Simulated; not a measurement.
**Geometry relaxation of CH7ClGaNOSi (part 3 of 3)**

Continued. System: CH7ClGaNOSi, SMILES [CH3][GaH][Si](N)(O)Cl. Method: RKS PBE-D4/def2-SVP. The run did not end well. It belongs to a series of runs on one base structure; here: end point A relaxed.

Geometry of the input (Å):
```
C  -0.5442  0.3675  -1.7833
Ga -0.3567  1.8490  -0.0082
Si 0.3138  -0.0027  1.2920
N  -0.0249  -1.7090  1.0593
O  2.0363  0.1825  1.0463
Cl -0.1496  0.5905  3.2543
H  -1.3387  -0.3751  -1.6918
H  -0.8758  1.1679  -2.5645
H  0.3712  -0.0306  -2.0655
H  -0.5728  1.5137  0.1901
H  0.1784  -1.9710  0.1120
H  -1.1228  -1.7567  1.1057
H  2.1062  0.1391  0.0684
```

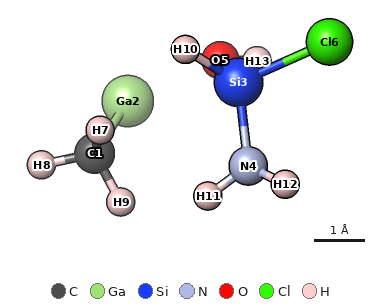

**Figure 1.** The geometry at step 32 of the log (ball-and-stick view, seen at an oblique angle; atoms are numbered from 1 in the order of the input).

Trajectory as extended XYZ, continued:
```
13
Properties=species:S:1:pos:R:3:forces:R:3 step=23 energy=-77430.33398
C    -0.4511    0.4927   -1.9705   -0.0132  -0.0149   0.0838
Ga    0.7540    2.1459   -1.5088   -0.0045  -0.0453   0.0061
Si    0.0172    0.0730    1.4851   -0.0322  -0.0430  -0.0318
N    -0.1086   -1.5034    0.8053   -0.0020   0.0483   0.0019
O     1.2342    0.9411    0.6872    0.2669  -0.1823  -0.0389
Cl    0.5059   -0.2223    3.4828    0.0033  -0.0004   0.0152
H    -1.2960    0.3417   -1.2563    0.0520   0.0043  -0.0527
H    -0.8987    0.5996   -2.9822   -0.0074   0.0010  -0.0179
H     0.1685   -0.4360   -1.9790   -0.0267   0.0387  -0.0056
H    -1.1396    1.0124    1.4183   -0.0020   0.0025   0.0022
H    -0.4649   -1.6033   -0.1501   -0.0031   0.0012  -0.0013
H    -0.3617   -2.2941    1.4000   -0.0046  -0.0204   0.0167
H     2.0612    0.4176    0.5830   -0.2264   0.2103   0.0223
13
Properties=species:S:1:pos:R:3:forces:R:3 step=24 energy=-77430.33805
C    -0.4750    0.4872   -1.9682    0.0160  -0.0230  -0.0262
Ga    0.8846    2.0405   -1.5718   -0.0401  -0.0855   0.0181
Si    0.0090    0.0683    1.4792    0.0046   0.0294  -0.0056
N    -0.0881   -1.5026    0.7848   -0.0246  -0.0287   0.0413
O     1.2197    0.9777    0.7095    0.3733  -0.2815   0.0004
Cl    0.4887   -0.2378    3.4809    0.0053  -0.0008  -0.0292
H    -1.3029    0.3841   -1.2277    0.0536  -0.0098  -0.0352
H    -0.9523    0.6308   -2.9650    0.0363   0.0005   0.0578
H     0.0840   -0.4814   -2.0141   -0.0669   0.0995   0.0185
H    -1.1662    0.9868    1.4168    0.0215  -0.0170  -0.0157
H    -0.4515   -1.5990   -0.1683    0.0024   0.0003  -0.0057
H    -0.3226   -2.3059    1.3735    0.0165   0.0500  -0.0242
H     2.0929    0.5166    0.6854   -0.3977   0.2666   0.0058
13
Properties=species:S:1:pos:R:3:forces:R:3 step=25 energy=-77430.34160
C    -0.4809    0.4892   -1.9657   -0.0161  -0.0208  -0.0108
Ga    0.9084    2.0084   -1.5746    0.0019  -0.0337   0.0118
Si    0.0067    0.0674    1.4722    0.0097   0.0035  -0.0099
N    -0.0823   -1.5064    0.7841   -0.0300  -0.0104   0.0076
O     1.2169    0.9806    0.7064    0.3436  -0.2458   0.0232
Cl    0.4872   -0.2378    3.4730    0.0021   0.0128  -0.0088
H    -1.3057    0.3945   -1.2218    0.0325  -0.0112  -0.0248
H    -0.9602    0.6485   -2.9580    0.0215   0.0030   0.0317
H     0.0589   -0.4877   -2.0218   -0.0359   0.0521   0.0130
H    -1.1711    0.9811    1.4001    0.0157  -0.0160  -0.0043
H    -0.4436   -1.6080   -0.1693    0.0032  -0.0041   0.0014
H    -0.3148   -2.3075    1.3758    0.0124   0.0343  -0.0151
H     2.1009    0.5427    0.7146   -0.3607   0.2363  -0.0149
13
Properties=species:S:1:pos:R:3:forces:R:3 step=26 energy=-77430.34776
C    -0.4933    0.4904   -1.9587   -0.0100  -0.0012   0.0039
Ga    0.9928    1.9190   -1.5898    0.0005  -0.0222   0.0016
Si    0.0025    0.0600    1.4638   -0.0331   0.0085  -0.0408
N    -0.0711   -1.5133    0.7739   -0.0110   0.0268  -0.0023
O     1.1993    0.9964    0.7055    0.3756  -0.1902   0.0423
Cl    0.4862   -0.2321    3.4642    0.0107  -0.0016   0.0054
H    -1.3129    0.4211   -1.2082    0.0069   0.0041   0.0016
H    -0.9747    0.6904   -2.9412    0.0059  -0.0027  -0.0051
H    -0.0073   -0.5115   -2.0375   -0.0068   0.0195  -0.0061
H    -1.1848    0.9578    1.3824   -0.0108  -0.0131   0.0084
H    -0.4365   -1.6197   -0.1774    0.0057  -0.0014   0.0117
H    -0.2883   -2.3159    1.3673    0.0030  -0.0124   0.0070
H     2.1086    0.6225    0.7704   -0.3367   0.1860  -0.0275
13
Properties=species:S:1:pos:R:3:forces:R:3 step=27 energy=-77430.34862
C    -0.5240    0.5003   -1.9741    0.1015  -0.0708   0.0156
Ga    1.1186    1.7720   -1.6154   -0.0839  -0.0730  -0.0251
Si   -0.0053    0.0519    1.4550    0.0333  -0.0181  -0.0144
N    -0.0452   -1.5264    0.7751   -0.0167   0.0647  -0.0456
O     1.1877    1.0142    0.7210    0.6529  -0.1980   0.0659
Cl    0.4860   -0.2248    3.4547   -0.0022  -0.0042   0.0496
H    -1.3346    0.4754   -1.2107    0.0307  -0.0026  -0.0052
H    -1.0061    0.7678   -2.9422    0.0500  -0.0141   0.0392
H    -0.1238   -0.5411   -2.0932   -0.0778   0.1534   0.0033
H    -1.2125    0.9203    1.3618   -0.0068  -0.0096  -0.0013
H    -0.4077   -1.6490   -0.1752    0.0025  -0.0097   0.0162
H    -0.2384   -2.3296    1.3752    0.0003  -0.0243   0.0094
H     2.1258    0.7341    0.8826   -0.6839   0.2063  -0.1076
13
Properties=species:S:1:pos:R:3:forces:R:3 step=28 energy=-77430.35529
C    -0.5094    0.4944   -1.9534    0.0343  -0.0190  -0.0330
Ga    1.1179    1.7835   -1.6296   -0.0572  -0.0702   0.0131
Si   -0.0069    0.0529    1.4466   -0.0237  -0.0065  -0.0233
N    -0.0507   -1.5238    0.7635   -0.0176   0.0211  -0.0024
O     1.1808    1.0140    0.7024    0.1866  -0.0643   0.0457
Cl    0.4819   -0.2280    3.4486    0.0103   0.0083  -0.0003
H    -1.3092    0.4768   -1.1783    0.0275   0.0007  -0.0232
H    -1.0025    0.7544   -2.9174    0.0186  -0.0161   0.0315
H    -0.1125   -0.5454   -2.0715   -0.0365   0.0920   0.0070
H    -1.2145    0.9221    1.3583   -0.0027  -0.0166   0.0084
H    -0.4194   -1.6440   -0.1846    0.0061  -0.0036   0.0099
H    -0.2416   -2.3293    1.3624    0.0062   0.0026  -0.0030
H     2.1065    0.7376    0.8679   -0.1519   0.0718  -0.0303
13
Properties=species:S:1:pos:R:3:forces:R:3 step=29 energy=-77430.35603
C    -0.4969    0.4949   -1.9602   -0.0082   0.0149   0.0303
Ga    1.1633    1.7225   -1.6293    0.0208   0.0104  -0.0477
Si   -0.0193    0.0501    1.4416    0.0786  -0.0061   0.0566
N    -0.0852   -1.5237    0.7650    0.0122  -0.0436  -0.0617
O     1.1568    1.0151    0.6716   -0.1875  -0.0269   0.0656
Cl    0.5326   -0.2303    3.4309   -0.0076   0.0252  -0.0554
H    -1.2775    0.4944   -1.1669   -0.0247  -0.0013  -0.0188
H    -1.0006    0.7714   -2.9116   -0.0064   0.0046  -0.0086
H    -0.1312   -0.5511   -2.0872    0.0032  -0.0192  -0.0119
H    -1.2389    0.9019    1.3948   -0.0031   0.0350  -0.0207
H    -0.4268   -1.6595   -0.1901   -0.0103   0.0225   0.0021
H    -0.2392   -2.3400    1.3582    0.0109   0.0027   0.0299
H     2.0833    0.8192    0.8980    0.1222  -0.0183   0.0403
13
Properties=species:S:1:pos:R:3:forces:R:3 step=30 energy=-77430.35912
C    -0.5125    0.4953   -1.9714   -0.0136   0.0032   0.0406
Ga    1.1686    1.6943   -1.6340    0.0188   0.0045  -0.0201
Si   -0.0114    0.0466    1.4539    0.0259   0.0477   0.0054
N    -0.0609   -1.5236    0.7632    0.0020  -0.0267  -0.0071
O     1.1635    1.0225    0.7018   -0.0561  -0.0335   0.0278
Cl    0.5203   -0.2267    3.4476   -0.0063  -0.0102  -0.0334
H    -1.3087    0.5053   -1.1933    0.0022  -0.0021  -0.0143
H    -0.9956    0.7842   -2.9306    0.0054   0.0045  -0.0017
H    -0.1643   -0.5571   -2.0991   -0.0050  -0.0089  -0.0077
H    -1.2300    0.9008    1.3882   -0.0098  -0.0036  -0.0061
H    -0.4217   -1.6491   -0.1868   -0.0019   0.0136   0.0118
H    -0.2181   -2.3411    1.3548    0.0084   0.0035   0.0059
H     2.0912    0.8137    0.9205    0.0299   0.0079  -0.0011
13
Properties=species:S:1:pos:R:3:forces:R:3 step=31 energy=-77430.35967
C    -0.5086    0.5012   -1.9693   -0.0014   0.0178   0.0029
Ga    1.1964    1.6671   -1.6409   -0.0039  -0.0076  -0.0061
Si   -0.0135    0.0434    1.4503   -0.0158   0.0165   0.0144
N    -0.0576   -1.5295    0.7611    0.0564   0.1055   0.0602
O     1.1505    1.0368    0.7057   -0.0323  -0.0339   0.0055
Cl    0.5178   -0.2327    3.4432    0.0107  -0.0082  -0.0216
H    -1.3071    0.5276   -1.1952   -0.0082   0.0066   0.0077
H    -0.9821    0.7984   -2.9304   -0.0068   0.0050  -0.0111
H    -0.1826   -0.5576   -2.0964    0.0059  -0.0274  -0.0050
H    -1.2415    0.8838    1.3865   -0.0041   0.0003  -0.0150
H    -0.4544   -1.6610   -0.1709   -0.0328  -0.0196  -0.0830
H    -0.1794   -2.3434    1.3635   -0.0023  -0.0549   0.0259
H     2.0825    0.8309    0.9077    0.0346  -0.0001   0.0251
13
Properties=species:S:1:pos:R:3:forces:R:3 step=32 energy=-77430.36124
C    -0.5168    0.4987   -1.9688    0.0167  -0.0317  -0.0143
Ga    1.2553    1.5755   -1.6598   -0.0517  -0.0381   0.0318
Si   -0.0209    0.0434    1.4496    0.0314   0.0246  -0.0258
N    -0.0478   -1.5256    0.7532    0.0104   0.0110   0.0452
O     1.1376    1.0508    0.7150    0.1846  -0.0237   0.0233
Cl    0.5297   -0.2411    3.4354   -0.0120   0.0026   0.0039
H    -1.3114    0.5601   -1.1911    0.0303   0.0038  -0.0109
H    -0.9804    0.8291   -2.9251    0.0093  -0.0127   0.0085
H    -0.2481   -0.5777   -2.1086   -0.0249   0.0609   0.0001
H    -1.2585    0.8699    1.3787   -0.0002  -0.0122   0.0150
H    -0.4482   -1.6612   -0.1781   -0.0122  -0.0136  -0.0209
H    -0.1423   -2.3478    1.3525    0.0057   0.0126  -0.0275
H     2.0724    0.8910    0.9618   -0.1874   0.0165  -0.0284
13
Properties=species:S:1:pos:R:3:forces:R:3 step=33 energy=-77430.36272
C    -0.5247    0.4934   -1.9777    0.0009  -0.0660   0.0159
Ga    1.2803    1.5093   -1.6563   -0.0213  -0.0166   0.0016
Si   -0.0180    0.0460    1.4521   -0.0023   0.0075   0.0012
N    -0.0379   -1.5188    0.7457    0.0029  -0.0129   0.0556
O     1.1375    1.0658    0.7303    0.0291  -0.0063  -0.0115
Cl    0.5281   -0.2498    3.4375    0.0001   0.0026   0.0070
H    -1.3196    0.5804   -1.2020    0.0353  -0.0095  -0.0227
H    -0.9733    0.8467   -2.9335    0.0213  -0.0067   0.0177
H    -0.2969   -0.5924   -2.1252   -0.0309   0.0919   0.0092
H    -1.2633    0.8618    1.3868    0.0112  -0.0119  -0.0018
H    -0.4538   -1.6541   -0.1792   -0.0013  -0.0191  -0.0021
H    -0.1055   -2.3468    1.3425    0.0051   0.0531  -0.0630
H     2.0676    0.9237    0.9938   -0.0501  -0.0061  -0.0070
13
Properties=species:S:1:pos:R:3:forces:R:3 step=34 energy=-77430.36374
C    -0.5243    0.4849   -1.9694   -0.0109  -0.0582   0.0006
Ga    1.3067    1.4549   -1.6577   -0.0169  -0.0163   0.0050
Si   -0.0215    0.0489    1.4497   -0.0155   0.0180  -0.0007
N    -0.0345   -1.5106    0.7326   -0.0001  -0.0381   0.0572
O     1.1296    1.0772    0.7329   -0.0162   0.0143  -0.0233
Cl    0.5275   -0.2477    3.4348   -0.0002  -0.0076  -0.0095
H    -1.3115    0.5873   -1.1880    0.0298  -0.0070  -0.0263
H    -0.9685    0.8605   -2.9190    0.0165  -0.0101   0.0212
H    -0.3310   -0.6054   -2.1299   -0.0214   0.0873   0.0068
H    -1.2719    0.8567    1.3880    0.0079  -0.0113  -0.0012
H    -0.4547   -1.6456   -0.1908    0.0074  -0.0074   0.0160
H    -0.0818   -2.3448    1.3223    0.0037   0.0503  -0.0572
H     2.0564    0.9488    1.0094    0.0159  -0.0137   0.0113
13
Properties=species:S:1:pos:R:3:forces:R:3 step=35 energy=-77430.36500
C    -0.5283    0.4767   -1.9664   -0.0070  -0.0675  -0.0415
Ga    1.3502    1.3572   -1.6572   -0.0295  -0.0240   0.0017
Si   -0.0282    0.0548    1.4485    0.0014   0.0026   0.0033
N    -0.0236   -1.5007    0.7245   -0.0107  -0.0463   0.0279
O     1.1174    1.0956    0.7398   -0.0533   0.0335  -0.0284
Cl    0.5264   -0.2476    3.4314   -0.0036  -0.0016  -0.0070
H    -1.3047    0.5982   -1.1776    0.0192  -0.0061  -0.0199
H    -0.9602    0.9002   -2.9028    0.0269  -0.0245   0.0462
H    -0.3954   -0.6183   -2.1592   -0.0168   0.1171   0.0149
H    -1.2885    0.8460    1.3880    0.0068  -0.0054  -0.0009
H    -0.4468   -1.6415   -0.1965    0.0116   0.0003   0.0187
H    -0.0374   -2.3410    1.3064    0.0025   0.0402  -0.0384
H     2.0396    0.9856    1.0359    0.0525  -0.0184   0.0233
13
Properties=species:S:1:pos:R:3:forces:R:3 step=36 energy=-77430.36581
C    -0.5362    0.4679   -1.9665    0.0090  -0.1075  -0.1109
Ga    1.3938    1.2425   -1.6518   -0.0745  -0.0408   0.0006
Si   -0.0327    0.0601    1.4511    0.0092   0.0144  -0.0009
N    -0.0084   -1.4898    0.7155   -0.0027  -0.0603   0.0462
O     1.1035    1.1200    0.7541   -0.0375   0.0273  -0.0249
Cl    0.5234   -0.2456    3.4330   -0.0029  -0.0094  -0.0082
H    -1.3054    0.6105   -1.1748    0.0174  -0.0073  -0.0072
H    -0.9464    0.9436   -2.8904    0.0548  -0.0571   0.0923
H    -0.4692   -0.6296   -2.1938   -0.0155   0.2048   0.0343
H    -1.3036    0.8333    1.3923    0.0033  -0.0049  -0.0051
H    -0.4346   -1.6338   -0.2032    0.0064   0.0045   0.0066
H     0.0122   -2.3369    1.2875    0.0027   0.0534  -0.0404
H     2.0239    1.0227    1.0619    0.0303  -0.0172   0.0175
13
Properties=species:S:1:pos:R:3:forces:R:3 step=37 energy=-77430.36711
C    -0.5418    0.4647   -1.9688   -0.0009  -0.0901  -0.0654
Ga    1.3985    1.2028   -1.6459   -0.0379  -0.0257  -0.0141
Si   -0.0334    0.0636    1.4524    0.0180   0.0068   0.0047
N     0.0005   -1.4855    0.7153   -0.0074  -0.0551   0.0271
O     1.1020    1.1284    0.7615   -0.0071   0.0196  -0.0088
Cl    0.5197   -0.2469    3.4342   -0.0084  -0.0036  -0.0007
H    -1.3085    0.6096   -1.1750    0.0132  -0.0099  -0.0162
H    -0.9424    0.9594   -2.8859    0.0432  -0.0405   0.0713
H    -0.4938   -0.6289   -2.2116   -0.0115   0.1614   0.0326
H    -1.3066    0.8325    1.3883    0.0027  -0.0059   0.0007
H    -0.4199   -1.6301   -0.2060    0.0048   0.0032   0.0096
H     0.0234   -2.3336    1.2856    0.0044   0.0516  -0.0372
H     2.0228    1.0291    1.0706   -0.0131  -0.0118  -0.0037
13
Properties=species:S:1:pos:R:3:forces:R:3 step=38 energy=-77430.37038
C    -0.5518    0.4528   -1.9536    0.0035  -0.0755  -0.0828
Ga    1.4452    1.0273   -1.6395   -0.0748  -0.0285   0.0233
Si   -0.0412    0.0753    1.4496    0.0059   0.0111  -0.0232
N     0.0323   -1.4683    0.7011   -0.0063  -0.0441  -0.0077
O     1.0753    1.1702    0.7736    0.1127  -0.0139   0.0440
Cl    0.4968   -0.2529    3.4320    0.0034   0.0155   0.0089
H    -1.3052    0.6248   -1.1522    0.0321  -0.0078  -0.0284
H    -0.9124    1.0157   -2.8476    0.0275  -0.0443   0.0609
H    -0.5940   -0.6288   -2.2439   -0.0078   0.1419   0.0324
H    -1.3294    0.8183    1.3792    0.0037  -0.0158   0.0117
H    -0.3792   -1.6162   -0.2237    0.0031   0.0035   0.0170
H     0.0841   -2.3217    1.2612    0.0055   0.0549  -0.0287
H     1.9999    1.0685    1.0785   -0.1085   0.0030  -0.0272
13
Properties=species:S:1:pos:R:3:forces:R:3 step=39 energy=-77430.37267
C    -0.5707    0.4320   -1.9555   -0.0066  -0.1213  -0.1880
Ga    1.4714    0.8369   -1.6057   -0.1296  -0.0346   0.0069
Si   -0.0407    0.0879    1.4578   -0.0011   0.0773  -0.0281
N     0.0683   -1.4418    0.6806    0.0129  -0.0437   0.0155
O     1.0592    1.2157    0.8069    0.0589  -0.0694   0.0417
Cl    0.4815   -0.2541    3.4421    0.0133  -0.0096  -0.0073
H    -1.3211    0.6330   -1.1581    0.0384  -0.0153  -0.0167
H    -0.8734    1.0665   -2.8287    0.0740  -0.1275   0.1468
H    -0.7049   -0.6326   -2.2959    0.0269   0.2873   0.0786
H    -1.3434    0.8058    1.3913    0.0083  -0.0268  -0.0049
H    -0.3427   -1.5836   -0.2453   -0.0162   0.0090   0.0156
H     0.1512   -2.3051    1.2221    0.0127   0.0646  -0.0301
H     1.9855    1.1047    1.1031   -0.0919   0.0101  -0.0301
13
Properties=species:S:1:pos:R:3:forces:R:3 step=40 energy=-77430.37706
C    -0.5684    0.4239   -1.9504   -0.0010  -0.0791  -0.1392
Ga    1.4751    0.7876   -1.5860   -0.0839  -0.0361  -0.0185
Si   -0.0452    0.0929    1.4547    0.0146   0.0633  -0.0091
N     0.0715   -1.4332    0.6719   -0.0031  -0.0452  -0.0120
O     1.0497    1.2255    0.8053    0.0028  -0.0363   0.0351
Cl    0.4902   -0.2562    3.4344    0.0047  -0.0009  -0.0042
H    -1.3150    0.6262   -1.1507    0.0133  -0.0077  -0.0124
H    -0.8538    1.0791   -2.8112    0.0496  -0.0852   0.1045
H    -0.7253   -0.6276   -2.3104    0.0302   0.1965   0.0648
H    -1.3524    0.8017    1.3906    0.0053  -0.0232   0.0015
H    -0.3569   -1.5785   -0.2455   -0.0131   0.0042   0.0169
H     0.1756   -2.2958    1.2101    0.0154   0.0445  -0.0195
H     1.9751    1.1193    1.1020   -0.0347   0.0051  -0.0080
```

Outcome:

| quantity | value |
| --- | --- |
| outcome | not converged |
| hardware | 2 threads of AMD EPYC 7571, 12 GiB of memory available, shared host |
| wall time | 7.2 min (CPU time 14 min) |
| peak memory | 0.25 GiB |

Diagnosis:

The run did not converge: “geometry relaxation did not converge after 40 steps: max|allowed force component| = 1.96e-1 eV/Å (threshold 1.5e-2). Raise `relax.max_steps` over both its present limit and 40, loosen `relax.f_tol`, or start from a geometry closer to equilibrium …” Its last values aren't those of a finished run.
